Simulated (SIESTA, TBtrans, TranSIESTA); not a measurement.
# 3 layers of V in Fe(100), on the host's in-plane sites: electron transport, part 3 of 4

Aim: the magnetoresistance of 3 layers of V in Fe(100), on the host's in-plane sites. The current runs along the third cell vector; the first and last atoms are layers of the leads.

SIESTA 5.4.2, TranSIESTA 5.4.2 and TBtrans 5.4.2; LDA, numerical atomic orbitals (SZP), PseudoDojo norm-conserving files converted to PSML; Green functions with half-infinite leads (the session's first sound run).

So far. Step 2 (One principal layer of the lead): SIESTA lists orbital radii in bohr. The longest on the lead's atoms, 6.52 bohr, is 3.45 Å, so two such orbitals overlap up to 6.90 Å; the nearest atoms of layers two apart are 10.11 Å apart. The projectors of the pseudopotentials let the Hamiltonian reach a little farther than the overlap. Step 3 (The junction at zero bias, case parallel): The open region is not held to a fixed charge; it ends 2.8e-4 electron over neutrality, which is small.

## 4. T(E) at 0 V, case parallel

This step: LDA, numerical atomic orbitals (SZP), PseudoDojo norm-conserving files converted to PSML; open system by non-equilibrium Green functions (TBtrans 5.4.2).

With the Hamiltonian fixed, the transmission follows on an energy grid along the real axis; no further self-consistency is needed.

File TBT.fdf:

```
TS.Voltage 0 eV
%block TBT.k
  18 0 0 0.0
  0 18 0 0.0
  0 0 1 0.0
%endblock TBT.k
%block TBT.Contour.line
  from -1.02 eV to 1.02 eV
  delta 0.04 eV
  method mid-rule
%endblock TBT.Contour.line
TBT.T.Bulk true
TBT.DOS.Gf true
TBT.T.Eig 0
TBT.Elecs.Eta 0.0001 eV
%include DEV.fdf
```

The run is started by

```
OMP_NUM_THREADS=1 mpirun -n 4 tbtrans TBT.fdf > parallel.tbt0.out
```

Output:

```text
[set-up: chosen lines alone; mixer, timer, moment and ruler lines and repeats of a warning are left out throughout]
                           *  WELCOME TO TBtrans  *
reinit: Reading from file TBT.fdf
reinit: System Label: DEV
tbt: Number of transport k-points = 164
tbt: Electronic temperature (reference)             =  300.0000 K
tbt: No applied bias
tbt:           >> Electrodes <<
tbt: >> Left
tbt:   Chemical shift                               =    0.000000 eV
tbt:   Electronic temperature                       =  300.000000 K
tbt:   Electrode self-energy imaginary Eta          =  0.1000E-03 eV
tbt: >> Right
tbt:   Chemical shift                               =    0.000000 eV
tbt:   Electronic temperature                       =  300.000000 K
tbt:   Electrode self-energy imaginary Eta          =  0.1000E-03 eV
ts:              >> TBtrans contour <<
 Left principal cell is perfect!
 Right principal cell is perfect!
Region (8): [A]-device
  [ 7 -- 14 ]
  [ 1 -- 6 ]
  [ 7 -- 10 ]
  [ 15 -- 20 ]
  [ 11 -- 14 ]
Region (3): [TRI] device region
tbt: [memory] sum of electrode and sparse: 6.411 MB
tbt: Estimated file size of DEV.TBT_UP.nc: 8.401 MB
[...]
Currents (ensure entire Fermi function window):
Left -> Right, V [V] / I [A]:  0.00000     V /  0.00000     A
Left -> Right, V [V] / P [W]:  0.00000     V /  0.00000     W
[...]
tbt: Estimated file size of DEV.TBT_DN.nc: 8.401 MB
[...]
Currents (ensure entire Fermi function window):
Left -> Right, V [V] / I [A]:  0.00000     V /  0.00000     A
Left -> Right, V [V] / P [W]:  0.00000     V /  0.00000     W
```

Wall time 2.9 min (4 MPI ranks of Arm Neoverse V2, shared host); peak memory 0.27 GiB.

This step gave:

| Item | Value |
| --- | --- |
| transmission of spin up | 0.5438 |
| transmission of spin down | 0.3451 |
| open channels, spin up | 2.071 |
| open channels, spin down | 0.7093 |
| conductance | 0.4475 G₀ |
| conductance per area | 4.33e14 S/m² |

Each spin. Transmission against energy, zero at the Fermi level:

```csv
energy (eV),up,down
-1.000,0.495,1.19
-0.960,0.539,1.18
-0.880,0.403,1.16
-0.760,0.414,0.940
-0.640,0.531,0.811
-0.520,0.547,0.655
-0.400,0.699,0.511
-0.280,0.643,0.385
-0.200,0.727,0.304
-0.160,0.697,0.324
-0.040,0.575,0.351
0.000,0.544,0.345
0.040,0.499,0.356
0.160,0.397,0.440
0.280,0.325,0.544
0.400,0.247,0.690
0.520,0.206,0.716
0.640,0.248,0.812
0.760,0.283,1.01
0.880,0.331,1.15
1.000,0.350,1.24
```

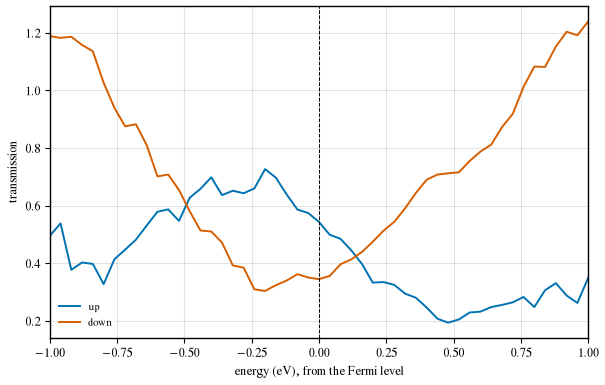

Transmission against energy.

At the mean Fermi level; k in fractions of b1, b2. Transmission by k, spin up, the first 40 of 164 rows:

```csv
k1,k2,weight,t
-0.4444,0,0.006173,1.511
-0.3889,0,0.006173,1.18
-0.3333,0,0.006173,1.148
-0.2778,0,0.006173,0.9105
-0.2222,0,0.006173,0.4465
-0.1667,0,0.006173,0.1656
-0.1111,0,0.006173,0.08058
-0.05556,0,0.006173,0.08646
0,0,0.003086,0.08668
0.5,0,0.003086,1.82
-0.4444,0.05556,0.006173,1.652
-0.3889,0.05556,0.006173,1.721
-0.3333,0.05556,0.006173,1.361
-0.2778,0.05556,0.006173,0.9442
-0.2222,0.05556,0.006173,0.5544
-0.1667,0.05556,0.006173,0.1759
-0.1111,0.05556,0.006173,0.07369
-0.05556,0.05556,0.006173,0.08054
0,0.05556,0.006173,0.08646
0.05556,0.05556,0.006173,0.08054
0.1111,0.05556,0.006173,0.07369
0.1667,0.05556,0.006173,0.1759
0.2222,0.05556,0.006173,0.5544
0.2778,0.05556,0.006173,0.9442
0.3333,0.05556,0.006173,1.361
0.3889,0.05556,0.006173,1.721
0.4444,0.05556,0.006173,1.652
0.5,0.05556,0.006173,4.80e-7
-0.4444,0.1111,0.006173,0.6838
-0.3889,0.1111,0.006173,1.212
-0.3333,0.1111,0.006173,1.178
-0.2778,0.1111,0.006173,0.4807
-0.2222,0.1111,0.006173,0.8787
-0.1667,0.1111,0.006173,0.2922
-0.1111,0.1111,0.006173,0.09677
-0.05556,0.1111,0.006173,0.07369
0,0.1111,0.006173,0.08058
0.05556,0.1111,0.006173,0.07369
0.1111,0.1111,0.006173,0.09677
0.1667,0.1111,0.006173,0.2922
```

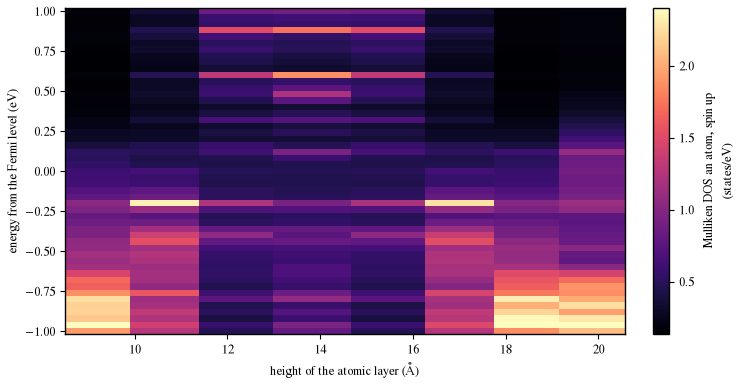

Mulliken DOS an atom, spin up over height of the atomic layer and energy from the Fermi level.

At the mean Fermi level; k in fractions of b1, b2. Transmission by k, spin down, the first 40 of 164 rows:

```csv
k1,k2,weight,t
-0.4444,0,0.006173,1.22
-0.3889,0,0.006173,0.872
-0.3333,0,0.006173,0.9549
-0.2778,0,0.006173,1.077
-0.2222,0,0.006173,0.7463
-0.1667,0,0.006173,0.507
-0.1111,0,0.006173,0.4775
-0.05556,0,0.006173,0.4596
0,0,0.003086,1.768
0.5,0,0.003086,2.752
-0.4444,0.05556,0.006173,1.18e-5
-0.3889,0.05556,0.006173,0.4375
-0.3333,0.05556,0.006173,0.8768
-0.2778,0.05556,0.006173,0.9448
-0.2222,0.05556,0.006173,0.8151
-0.1667,0.05556,0.006173,0.3738
-0.1111,0.05556,0.006173,0.324
-0.05556,0.05556,0.006173,0.3967
0,0.05556,0.006173,0.4596
0.05556,0.05556,0.006173,0.3967
0.1111,0.05556,0.006173,0.324
0.1667,0.05556,0.006173,0.3738
0.2222,0.05556,0.006173,0.8151
0.2778,0.05556,0.006173,0.9448
0.3333,0.05556,0.006173,0.8768
0.3889,0.05556,0.006173,0.4375
0.4444,0.05556,0.006173,1.18e-5
0.5,0.05556,0.006173,0.2074
-0.4444,0.1111,0.006173,4.36e-9
-0.3889,0.1111,0.006173,5.88e-10
-0.3333,0.1111,0.006173,0.5665
-0.2778,0.1111,0.006173,0.8438
-0.2222,0.1111,0.006173,0.935
-0.1667,0.1111,0.006173,0.7035
-0.1111,0.1111,0.006173,0.1834
-0.05556,0.1111,0.006173,0.324
0,0.1111,0.006173,0.4775
0.05556,0.1111,0.006173,0.324
0.1111,0.1111,0.006173,0.1834
0.1667,0.1111,0.006173,0.7035
```

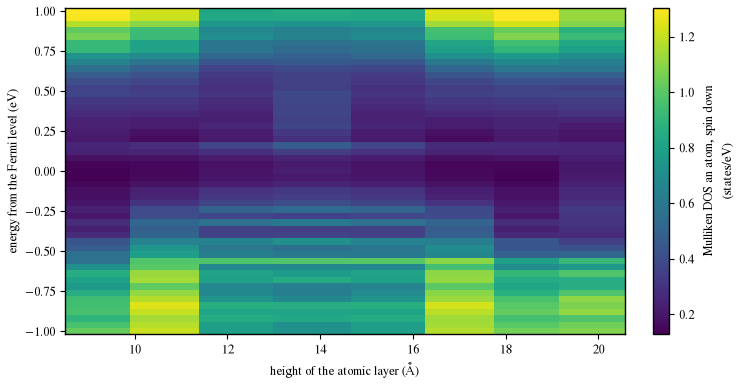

Mulliken DOS an atom, spin down over height of the atomic layer and energy from the Fermi level.

Each spin. The open channels of the lead by energy, zero at the Fermi level:

```csv
energy (eV),up,down
-1.000,2.53,2.52
-0.880,2.40,2.52
-0.760,2.70,2.14
-0.640,2.48,1.85
-0.520,2.39,1.34
-0.400,2.25,0.919
-0.280,2.19,0.857
-0.160,2.16,0.808
-0.040,2.12,0.758
0.000,2.07,0.709
0.040,2.01,0.734
0.160,1.84,0.814
0.280,1.51,0.839
0.400,1.24,1.09
0.520,1.10,1.16
0.640,1.11,1.48
0.760,1.12,1.95
0.880,1.17,2.24
1.000,1.19,2.58
```

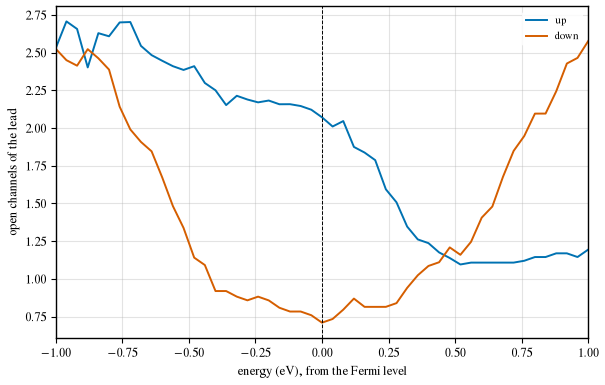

Open channels of the lead against energy.

Each spin; device region. Table of density of states by energy, zero at the Fermi level; read off at these points; values in states/eV:

```csv
energy (eV),up,down
-1.000,10.2,7.82
-0.960,12.3,7.61
-0.880,10.7,7.91
-0.800,11.5,7.44
-0.760,10.6,6.90
-0.640,8.51,7.36
-0.520,7.23,4.86
-0.440,8.40,4.50
-0.400,8.30,2.86
-0.280,5.28,2.58
-0.200,11.1,2.40
-0.160,5.63,2.06
-0.040,4.56,1.39
0.000,4.76,1.38
0.040,4.16,1.37
0.160,4.08,2.50
0.280,2.50,2.00
0.400,2.05,2.42
0.520,2.94,2.67
0.640,1.96,3.86
0.760,2.72,5.88
0.880,6.18,6.78
1.000,3.87,8.72
```

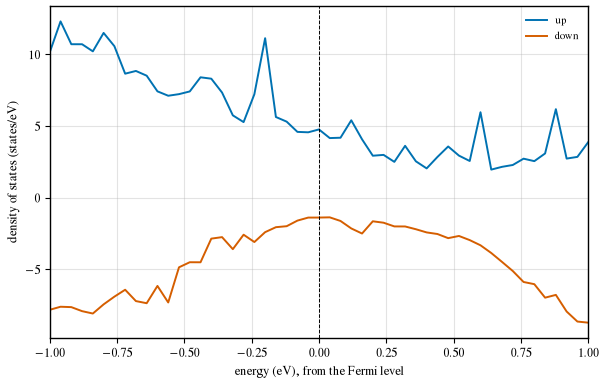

Density of states, plotted against energy. Down spins are drawn negative.

The conductance is 0.447 G0. By hand: With G0 = 2e²/h = 77.48 µS, G = 0.447 × 77.48 µS = 34.7 µS, a resistance of 28.8 kΩ a cell. Per area that is a resistance of 0.00231 Ω µm².

## 5. The second electrode, moments turned, case antiparallel

This step: LDA, numerical atomic orbitals (SZP), PseudoDojo norm-conserving files converted to PSML; periodic bulk run (SIESTA 5.4.2).

System of this step: principal layer of the right lead, moments turned. The cell holds 6 atoms: 6 Fe. Cell: a = 2.830 Å, b = 2.830 Å, c = 8.490 Å, α = 90.0°, β = 90.0°, γ = 90.0°. The structure's axis is c.

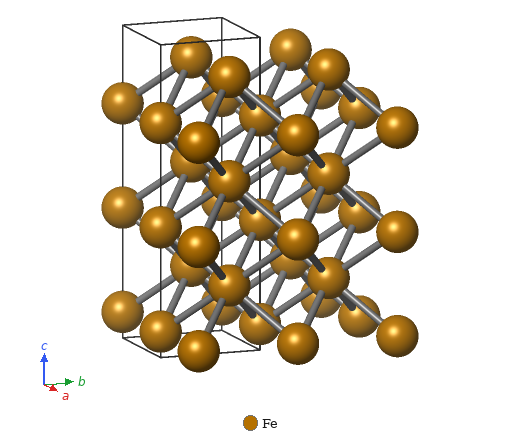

The cell of this step (iron orange). 2×2×1 cells are drawn. Some periodic images of atoms are drawn too.

With opposed moments the two leads differ, so the upper one needs an electrode run of its own, started with the moments turned.

File ELECR.fdf:

```
SystemLabel ELECR
NumberOfAtoms 6
NumberOfSpecies 2
%block ChemicalSpeciesLabel
  1 26 Fe
  2 23 V
%endblock ChemicalSpeciesLabel
LatticeConstant 1.0 Ang
%block LatticeVectors
  2.830000 0.000000 0.000000
  0.000000 2.830000 0.000000
  0.000000 0.000000 8.490000
%endblock LatticeVectors
AtomicCoordinatesFormat Ang
%block AtomicCoordinatesAndAtomicSpecies
  0.000000 0.000000 0.707500 1
  1.415000 1.415000 2.122500 1
  0.000000 0.000000 3.537500 1
  1.415000 1.415000 4.952500 1
  0.000000 0.000000 6.367500 1
  1.415000 1.415000 7.782500 1
%endblock AtomicCoordinatesAndAtomicSpecies
%block DM.InitSpin
  1 -2.50
  2 -2.50
  3 -2.50
  4 -2.50
  5 -2.50
  6 -2.50
%endblock DM.InitSpin
XC.Functional LDA
XC.Authors PW92
PAO.BasisSize SZP
PAO.EnergyShift 0.01 Ry
PAO.SplitNorm 0.15
Mesh.Cutoff 300 Ry
ElectronicTemperature 300 K
Spin polarized
MaxSCFIterations 200
SCF.MustConverge true
SCF.DM.Tolerance 0.0001
SCF.H.Tolerance 0.001 eV
SCF.Mixer.Method Pulay
SCF.Mixer.Weight 0.05
SCF.Mixer.History 10
WriteMullikenPop 1
%block kgrid.MonkhorstPack
  10 0 0 0.0
  0 10 0 0.0
  0 0 12 0.0
%endblock kgrid.MonkhorstPack
Diag.ParallelOverK true
TS.HS.Save true
TS.DE.Save true
```

The run is started by

```
OMP_NUM_THREADS=1 mpirun -n 4 siesta ELECR.fdf > antiparallel.lead2.out
```

Output:

```text
[set-up: chosen lines alone; mixer, timer, moment and ruler lines and repeats of a warning are left out throughout]
                           *  WELCOME TO SIESTA  *
reinit: Reading from file ELECR.fdf
reinit: System Label: ELECR
Semicore shell(s) with  8 electrons included in the valence for Fe
Semicore shell(s) with  8 electrons included in the valence for V
# WARNING: This information might be incomplete!
siesta: System type = bulk
initatomlists: Number of atoms, orbitals, and projectors:      6    78   108
redata: Spin configuration                          = collinear
redata: Mesh Cutoff                                 =   300.0000 Ry
redata: Max. number of SCF Iter                     =      200
Total number of electrons:    96.000000
siesta: k-grid: Number of k-points = 660
Attempting to read DM from file... Failed...
InitMesh: MESH = 30 x 30 x 90 = 81000
InitMesh: Mesh cutoff (required, used) =   300.000   310.579 Ry
[...]
iscf     Eharris(eV)        E_KS(eV)     FreeEng(eV)     dDmax    Ef(eV) dHmax(eV)
   scf:    1   -20403.514075   -20433.630675   -20433.642012  0.892405 -2.418924  6.952719
   scf:    2   -20435.652995   -20434.656675   -20434.668027  0.015292 -2.642607  6.241725
   scf:    3   -20440.371730   -20438.886925   -20438.900231  0.115408 -4.571103  0.361122
   scf:    4   -20438.927331   -20438.915650   -20438.928371  0.007325 -4.439585  0.199176
   scf:    5   -20438.946109   -20438.930366   -20438.942606  0.013278 -4.361759  0.208582
   scf:    6   -20438.936054   -20438.933354   -20438.945715  0.002438 -4.385398  0.171719
   scf:    7   -20438.940498   -20438.937546   -20438.949920  0.003462 -4.421662  0.020630
   scf:    8   -20438.937553   -20438.937560   -20438.949941  0.000289 -4.426211  0.008990
   scf:    9   -20438.937831   -20438.937685   -20438.950037  0.000843 -4.423076  0.003821
   scf:   10   -20438.937702   -20438.937693   -20438.950042  0.000087 -4.422820  0.003314
   scf:   11   -20438.937730   -20438.937710   -20438.950053  0.000272 -4.422299  0.002231
   scf:   12   -20438.937717   -20438.937714   -20438.950054  0.000153 -4.421032  0.001796
   scf:   13   -20438.937712   -20438.937713   -20438.950054  0.000025 -4.421538  0.000241
SCF Convergence by DM+H criterion
max |DM_out - DM_in|         :     0.0000253800
max |H_out - H_in|      (eV) :     0.0002409636
SCF cycle converged after 13 iterations
[...]
siesta: E_KS(eV) =           -20438.9377
[...]
Max    0.000000    constrained
[...]
siesta: Final energy (eV):
siesta:  Band Struct. =   -3452.007362
siesta:       Kinetic =    9452.624999
siesta:       Hartree =    5035.449173
siesta:         Edftu =       0.000000
siesta:       Eso     =       0.000000
siesta:    Ext. field =       0.000000
siesta:         Exch. =   -2654.343790
siesta:         Corr. =    -221.745310
siesta:     Bulk bias =       0.000000
siesta:   Exch.-corr. =   -2876.089101
siesta:  Ion-electron =  -20070.289880
siesta:       Ion-ion =  -11980.632904
siesta:       Ekinion =       0.000000
siesta: D3 dispersion =       0.000000
siesta:         Total =  -20438.937713
siesta:         Fermi =      -4.421538
[...]
WARNING: BASIS_ENTHALPY and BASIS_HARRIS_ENTHALPY files are deprecated. They will be removed in future releases.
[...]
Mulliken Atomic Populations:
Atom #   charge [q] valence [e]      Sz [e]  Species
     1    -0.000000   16.000000   -2.108322  Fe
     2    -0.000000   16.000000   -2.108322  Fe
     3    -0.000000   16.000000   -2.108322  Fe
     4     0.000000   16.000000   -2.108322  Fe
     5     0.000000   16.000000   -2.108322  Fe
     6     0.000000   16.000000   -2.108322  Fe
-------------------------------------------
 Total    -0.000000              -12.649932
[...]
Job completed
Job completed
```

Run time: 26 s. Hardware: 4 MPI ranks; peak memory 0.72 GiB.

This step gave:

```yaml
orbitals: 78
```

[end of part 3 of 4]

[Logs are printed without paths, hosts, clocks, repeated set-up lines and the standing remarks that a program may print on its own settings, such as how far it seeks lower states.]

[Hosts, paths, dates, database ids (printed as entryN), source tags and the programs' standing remarks are cut or masked in the printed files.]

[The hand estimate by Mott's formula is printed only where it lies within 25 % of the full integral.]
